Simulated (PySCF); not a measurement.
## Run report: Si$_{2}$H$_{7}$F, geometry relaxation

Si$_{2}$H$_{7}$F, computed with RKS PBE0-D4/def2-TZVP, density fitting (PySCF 2.14.0).

The geometry is a transition state displaced along its imaginary mode. The reaction was set up to form Si1–F7 and H2–H6 and to break Si1–H2 and H6–F7 (atoms counted from 1 in the order of the input); sticks are drawn by distance alone.

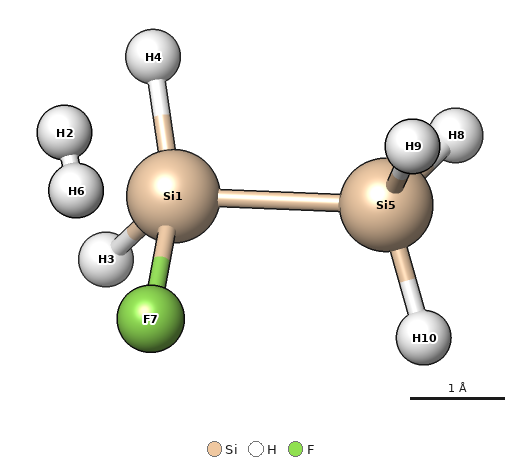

Fig. 1: The starting structure (ball-and-stick view, seen at a tilt; atoms are numbered from 1 in the order of the input). Bond lengths as drawn: F–Si 1.74 Å, H–H 0.66 Å, H–Si 1.48 to 1.57 Å and Si–Si 2.31 Å.

The input
```python
import json, numpy as np
from pyscf import gto, scf, dft, mp, cc
EV, BOHR = 27.211386245988, 0.529177210903
mol = gto.M(atom="""
Si -0.724522 -0.062981 -0.396417
H -0.888146 -1.922500 -0.565770
H -1.604900 0.666678 -1.341981
H -1.773676 -0.467890 0.692052
Si 0.975590 0.870373 0.861662
H -0.431936 -1.735660 -0.998236
F 0.421787 -0.500004 -1.627745
H 0.422911 1.751517 1.926266
H 1.747070 -0.230147 1.501005
H 1.855921 1.630514 -0.050835
""", basis="def2-tzvp", charge=0, spin=0, max_memory=8670, verbose=0)
def mean_field(mol, dm=None):
    mf = dft.RKS(mol, xc="pbe0").density_fit()
    mf.conv_tol = 1e-9; mf.grids.level = 4
    mf.kernel(dm0=dm)
    if not mf.converged: mf = mf.newton().run(mf.mo_coeff, mf.mo_occ)
    assert mf.converged
    return mf
def d4(mol):
    from pyscf.dispersion.dftd4 import DFTD4Dispersion
    real = gto.M(atom=[(mol.atom_pure_symbol(i), mol.atom_coord(i)) for i in range(10)], unit='B', charge=mol.charge, spin=None, basis='def2-svp', verbose=0)
    r = DFTD4Dispersion(real, xc="pbe0", atm=True).get_dispersion(grad=True); return r["energy"], r["gradient"]
def energy_and_gradient(mol, dm=None):
    mf = mean_field(mol, dm); e, g = d4(mol)
    return mf, (mf.e_tot + e) * EV, (mf.nuc_grad_method().kernel()[:10] + g) * EV / BOHR
out = {}
# rational-function steps on a BFGS-updated Hessian; the first Hessian (eV/A^2) comes from GFN2-xTB
H = np.load("h0.npy"); x = mol.atom_coords(unit="A").ravel(); dm = old = None; trust = 0.2; steps = []
for it in range(90):
    mol.set_geom_(x.reshape(-1, 3), unit="A"); mf, e, g = energy_and_gradient(mol, dm); g = g.ravel(); dm = mf.make_rdm1()
    print(f"relax step {it + 1}: E = {e:.6f} eV, largest force component {abs(g).max():.4f} eV/A", flush=True); steps.append([e, x.reshape(-1, 3).tolist(), (-g).reshape(-1, 3).tolist()])
    if abs(g).max() < 0.008: out['converged'] = True; break
    if old is not None:
        s, z = x - old[0], g - old[1]
        if s @ z > 1e-8: H = H + np.outer(z, z) / (s @ z) - np.outer(H @ s, H @ s) / (s @ H @ s)
        trust = max(0.03, trust / 2) if e > old[2] + 1e-4 else min(0.35, trust * 1.3)
    w, V = np.linalg.eigh(H); w = np.maximum(abs(w), 0.08); f = V.T @ g; M = np.diag(np.append(w, 0.0)); M[-1, :-1] = M[:-1, -1] = f
    dx = V @ (-f / (w - np.linalg.eigvalsh(M)[0])); big = np.linalg.norm(dx.reshape(-1, 3), axis=1).max(); dx *= min(1, trust / big)
    old = (x, g, e); x = x + dx
out.update(energy=e, forces=steps[-1][2], positions=steps[-1][1], steps=steps)
out['s2'] = mf.spin_square()[0]; out['nelec'] = mol.nelec
print(f"Total energy {out['energy']:.6f} eV, <S^2> {out['s2']:.4f}")
json.dump(out, open("out.json", "w"), default=float)
```

Launched with:
```bash
OMP_NUM_THREADS=4 python run.py
```

The program's output
```
relax step 1: E = -18577.108756 eV, largest force component 3.9757 eV/A
relax step 2: E = -18577.899870 eV, largest force component 1.6183 eV/A
relax step 3: E = -18578.554681 eV, largest force component 0.8111 eV/A
relax step 4: E = -18578.887512 eV, largest force component 1.2356 eV/A
relax step 5: E = -18578.827699 eV, largest force component 2.3662 eV/A
relax step 6: E = -18579.068177 eV, largest force component 0.3117 eV/A
relax step 7: E = -18579.084282 eV, largest force component 0.5805 eV/A
relax step 8: E = -18579.117186 eV, largest force component 0.4008 eV/A
relax step 9: E = -18579.114629 eV, largest force component 0.7834 eV/A
relax step 10: E = -18579.133426 eV, largest force component 0.1864 eV/A
relax step 11: E = -18579.136605 eV, largest force component 0.3683 eV/A
relax step 12: E = -18579.141910 eV, largest force component 0.1115 eV/A
relax step 13: E = -18579.145371 eV, largest force component 0.0908 eV/A
relax step 14: E = -18579.147069 eV, largest force component 0.0872 eV/A
relax step 15: E = -18579.147765 eV, largest force component 0.0198 eV/A
relax step 16: E = -18579.147896 eV, largest force component 0.0198 eV/A
relax step 17: E = -18579.147983 eV, largest force component 0.0193 eV/A
relax step 18: E = -18579.148094 eV, largest force component 0.0168 eV/A
relax step 19: E = -18579.148285 eV, largest force component 0.0190 eV/A
relax step 20: E = -18579.148597 eV, largest force component 0.0456 eV/A
relax step 21: E = -18579.148980 eV, largest force component 0.0768 eV/A
relax step 22: E = -18579.149409 eV, largest force component 0.0624 eV/A
relax step 23: E = -18579.149806 eV, largest force component 0.0243 eV/A
relax step 24: E = -18579.150108 eV, largest force component 0.0434 eV/A
relax step 25: E = -18579.150598 eV, largest force component 0.0269 eV/A
relax step 26: E = -18579.150858 eV, largest force component 0.1021 eV/A
relax step 27: E = -18579.151218 eV, largest force component 0.0439 eV/A
relax step 28: E = -18579.151550 eV, largest force component 0.0119 eV/A
relax step 29: E = -18579.151749 eV, largest force component 0.0419 eV/A
relax step 30: E = -18579.151935 eV, largest force component 0.0222 eV/A
relax step 31: E = -18579.152139 eV, largest force component 0.0095 eV/A
relax step 32: E = -18579.152300 eV, largest force component 0.0107 eV/A
relax step 33: E = -18579.152492 eV, largest force component 0.0085 eV/A
relax step 34: E = -18579.152697 eV, largest force component 0.0077 eV/A
```

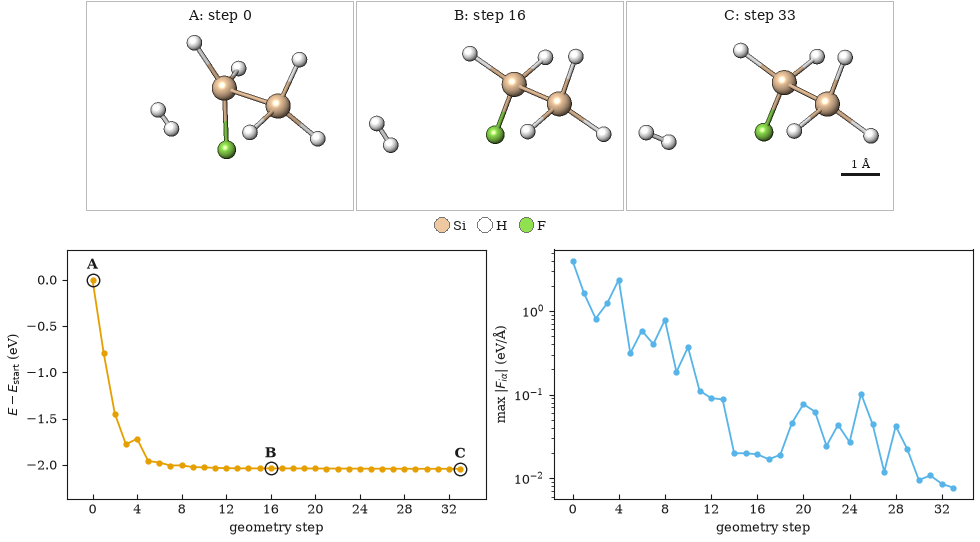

Fig. 2: Frames of the relaxation (ball-and-stick view, seen at a tilt) above the curves, on which the letters mark them (the first geometry is step 0 here and step 1 in the log).

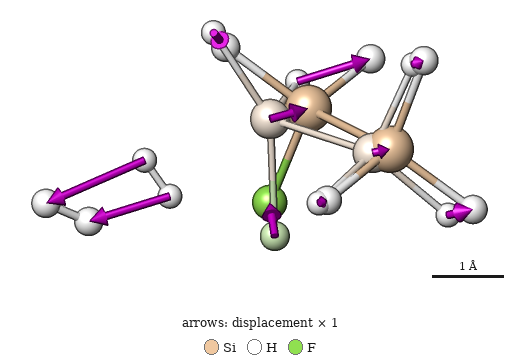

Fig. 3: Start (faint) and end (solid) with the displacements as pink arrows, at true length (ball-and-stick view, seen at a tilt). The two geometries are laid on each other by the best rigid fit. After 33 geometry steps the energy has fallen by 2.044 eV. The largest force component goes from 4 to 0.0077 eV/Å. H2 moves most after the best rigid fit: 1.56 Å. Largest moves by element: H 1.56 Å, F 0.61 Å, Si 0.59 Å. Among the contacts that change: Si1–F7 1.738 → 1.608 Å, H2–H6 0.656 → 0.747 Å, Si1–H4 1.565 → 1.486 Å, Si1–Si5 2.312 → 2.343 Å. Among the angles that change: H4–Si1–F7 150.4° → 107.7°, Si5–Si1–F7 90.1° → 109.7°, H3–Si1–Si5 125.8° → 111.4°. (Atoms are counted from 1 in the order of the input.)

```
Total energy -18579.152697 eV, <S^2> 0.0000
```

Trajectory as extended XYZ (Å, eV, eV/Å), 10 of the 34 frames kept, from step=1 to step=34
```
10
Properties=species:S:1:pos:R:3:forces:R:3 step=1 energy=-18577.10876
Si   -0.7245   -0.0630   -0.3964    0.2654   1.0863  -0.3516
H    -0.8881   -1.9225   -0.5658   -3.9757  -2.0524   3.6568
H    -1.6049    0.6667   -1.3420   -0.0622   0.1381   0.1580
H    -1.7737   -0.4679    0.6921    0.6504  -0.3599  -0.7672
Si    0.9756    0.8704    0.8617   -0.0588   0.2809   0.1696
H    -0.4319   -1.7357   -0.9982    3.3378   0.2815  -3.3893
F     0.4218   -0.5000   -1.6277   -0.3646   0.5259   0.4599
H     0.4229    1.7515    1.9263    0.0758   0.0153   0.0370
H     1.7471   -0.2301    1.5010   -0.0129  -0.0208  -0.0117
H     1.8559    1.6305   -0.0508    0.1449   0.1041   0.0411
10
Properties=species:S:1:pos:R:3:forces:R:3 step=5 energy=-18578.82770
Si   -0.6155    0.3201   -0.5197    1.6986   0.5964  -2.3662
H    -1.2085   -2.7663   -0.3554    0.4459  -0.1340  -0.4379
H    -1.4466    1.3361   -1.2520    0.3342  -0.1448   0.0527
H    -1.4573   -0.4534    0.2221   -1.8405  -1.4718   1.6620
Si    1.0697    1.1463    0.8690    0.0512   0.1528  -0.1211
H    -0.6671   -2.7152   -0.8943   -0.5395  -0.1563   0.5197
F     0.0270   -0.7523   -1.6121   -0.2685   1.2845   0.6734
H     0.5258    1.9959    1.9619   -0.1087  -0.0007  -0.0528
H     1.7082   -0.0361    1.4782    0.1533  -0.1479   0.0864
H     2.0684    1.9312    0.1054    0.0770   0.0226  -0.0152
10
Properties=species:S:1:pos:R:3:forces:R:3 step=8 energy=-18579.11719
Si   -0.6253    0.3125   -0.5292   -0.1344   0.1731   0.3897
H    -1.0824   -2.9673   -0.4045   -0.0589  -0.0906   0.0694
H    -1.3666    1.3870   -1.2270   -0.0616   0.1065  -0.0183
H    -1.5887   -0.5374    0.2207    0.0053   0.0895   0.0222
Si    1.0371    1.1744    0.8868   -0.0606  -0.1226   0.0890
H    -0.5577   -2.8648   -0.9212    0.0432  -0.0377  -0.0524
F     0.0437   -0.5997   -1.6499    0.2681  -0.2385  -0.4008
H     0.3593    2.0195    1.9120    0.0565  -0.0113  -0.0301
H     1.7699    0.0688    1.5724   -0.0709   0.0760  -0.0431
H     2.0136    1.9945    0.1288    0.0133   0.0539  -0.0268
10
Properties=species:S:1:pos:R:3:forces:R:3 step=12 energy=-18579.14191
Si   -0.6443    0.3616   -0.5258    0.0140   0.0179   0.1115
H    -1.0782   -3.1711   -0.3523    0.0186  -0.0335  -0.0092
H    -1.3608    1.4797   -1.1873   -0.0362   0.0271  -0.0402
H    -1.6232   -0.4588    0.2331   -0.0019   0.0231   0.0140
Si    1.0502    1.1974    0.8617   -0.0240  -0.0342  -0.0025
H    -0.5679   -3.0578   -0.8855   -0.0241  -0.0052   0.0184
F    -0.0165   -0.5688   -1.6718    0.0515  -0.0226  -0.0928
H     0.3933    2.0378    1.8988    0.0066   0.0197   0.0203
H     1.8068    0.1063    1.5316   -0.0165   0.0000  -0.0160
H     1.9926    2.0397    0.0805    0.0104   0.0079  -0.0046
10
Properties=species:S:1:pos:R:3:forces:R:3 step=16 energy=-18579.14790
Si   -0.6918    0.4631   -0.5146    0.0039   0.0016  -0.0137
H    -1.0978   -3.3517   -0.3395   -0.0068  -0.0178   0.0151
H    -1.4055    1.5992   -1.1556    0.0039  -0.0049   0.0063
H    -1.6708   -0.3463    0.2564   -0.0007  -0.0011  -0.0006
Si    1.0594    1.2134    0.8482    0.0003   0.0075  -0.0027
H    -0.6083   -3.2103   -0.8842    0.0056   0.0198  -0.0116
F    -0.1007   -0.4628   -1.6883   -0.0064   0.0045   0.0049
H     0.4828    2.0573    1.9308    0.0023  -0.0026  -0.0048
H     1.7772    0.0644    1.4595   -0.0008  -0.0048   0.0036
H     2.0221    2.0272    0.0596   -0.0034   0.0000   0.0040
10
Properties=species:S:1:pos:R:3:forces:R:3 step=19 energy=-18579.14828
Si   -0.7072    0.4864   -0.5111   -0.0067  -0.0003   0.0035
H    -1.0892   -3.3663   -0.3392    0.0190  -0.0066  -0.0142
H    -1.4350    1.6280   -1.1251    0.0011  -0.0003   0.0026
H    -1.6710   -0.3401    0.2615    0.0001   0.0032  -0.0064
Si    1.0479    1.2256    0.8525   -0.0047  -0.0108   0.0041
H    -0.6142   -3.1913   -0.8884   -0.0190   0.0109   0.0161
F    -0.1284   -0.4190   -1.7061    0.0037  -0.0035  -0.0005
H     0.4623    2.0419    1.9505   -0.0004   0.0050   0.0071
H     1.7737    0.0702    1.4431    0.0001   0.0030  -0.0021
H     2.0029    2.0649    0.0832    0.0045   0.0014  -0.0079
10
Properties=species:S:1:pos:R:3:forces:R:3 step=23 energy=-18579.14981
Si   -0.7357    0.4918   -0.4972    0.0072   0.0001   0.0084
H    -1.0623   -3.3495   -0.3411    0.0243   0.0021  -0.0213
H    -1.4606    1.6518   -1.0786    0.0013   0.0011  -0.0074
H    -1.7044   -0.3569    0.2436    0.0013   0.0047   0.0055
Si    1.0278    1.1931    0.8769    0.0009   0.0036   0.0011
H    -0.6299   -3.0702   -0.8827   -0.0221  -0.0018   0.0203
F    -0.1504   -0.3799   -1.7147   -0.0079  -0.0019  -0.0003
H     0.4646    2.0062    1.9901    0.0026  -0.0070  -0.0105
H     1.7473    0.0234    1.4467   -0.0043   0.0009  -0.0001
H     1.9863    2.0271    0.1039   -0.0058  -0.0018   0.0068
10
Properties=species:S:1:pos:R:3:forces:R:3 step=27 energy=-18579.15122
Si   -0.7526    0.5268   -0.4991    0.0281   0.0002  -0.0424
H    -1.0498   -3.3952   -0.2953   -0.0082  -0.0180   0.0214
H    -1.4289    1.7088   -1.0980    0.0114  -0.0187   0.0114
H    -1.7568   -0.2826    0.2373   -0.0103  -0.0029   0.0019
Si    1.0165    1.1678    0.8977   -0.0098  -0.0182   0.0188
H    -0.6725   -3.0065   -0.8075    0.0116   0.0207  -0.0247
F    -0.1863   -0.3726   -1.7077   -0.0240   0.0212   0.0439
H     0.4589    1.9828    2.0128    0.0072  -0.0084  -0.0138
H     1.6972   -0.0279    1.4647   -0.0146   0.0216  -0.0119
H     2.0049    1.9852    0.1469    0.0071   0.0044  -0.0017
10
Properties=species:S:1:pos:R:3:forces:R:3 step=30 energy=-18579.15194
Si   -0.7534    0.5412   -0.5031   -0.0017   0.0006   0.0033
H    -1.0396   -3.3975   -0.2632    0.0222   0.0192  -0.0206
H    -1.3959    1.7261   -1.1296    0.0014   0.0009   0.0000
H    -1.7863   -0.2354    0.2308    0.0014   0.0054  -0.0015
Si    1.0081    1.1656    0.9088   -0.0040  -0.0033  -0.0017
H    -0.6877   -2.9617   -0.7581   -0.0187  -0.0180   0.0169
F    -0.1903   -0.3894   -1.6873   -0.0039  -0.0050   0.0004
H     0.4521    2.0057    2.0042   -0.0004   0.0027   0.0039
H     1.6541   -0.0362    1.4987    0.0004  -0.0016   0.0031
H     2.0249    1.9526    0.1631    0.0026   0.0021  -0.0027
10
Properties=species:S:1:pos:R:3:forces:R:3 step=34 energy=-18579.15270
Si   -0.7544    0.5723   -0.5142    0.0032   0.0077   0.0003
H    -1.0134   -3.3973   -0.2558    0.0075   0.0046  -0.0012
H    -1.3504    1.7633   -1.1741    0.0019   0.0002  -0.0006
H    -1.8203   -0.1525    0.2244   -0.0041  -0.0026   0.0026
Si    1.0103    1.1746    0.9039   -0.0004   0.0001  -0.0010
H    -0.6986   -2.9214   -0.7374   -0.0049  -0.0039  -0.0015
F    -0.2105   -0.4030   -1.6714   -0.0009  -0.0023   0.0026
H     0.4692    2.0622    1.9696    0.0000  -0.0018  -0.0022
H     1.6112   -0.0300    1.5349   -0.0024   0.0026  -0.0025
H     2.0594    1.9094    0.1490    0.0005  -0.0027   0.0022
```

Key numbers

| quantity | value |
| --- | --- |
| outcome | converged |
| total energy | −18579.1527 eV |
| largest force (length of the vector) at the end | 0.009 eV/Å |
| hardware | 4 threads of Intel Xeon @ 2.50GHz, 180 GiB of memory available, shared host |
| wall time | 9.6 min (CPU time 32 min) |
| peak memory | 1.4 GiB |
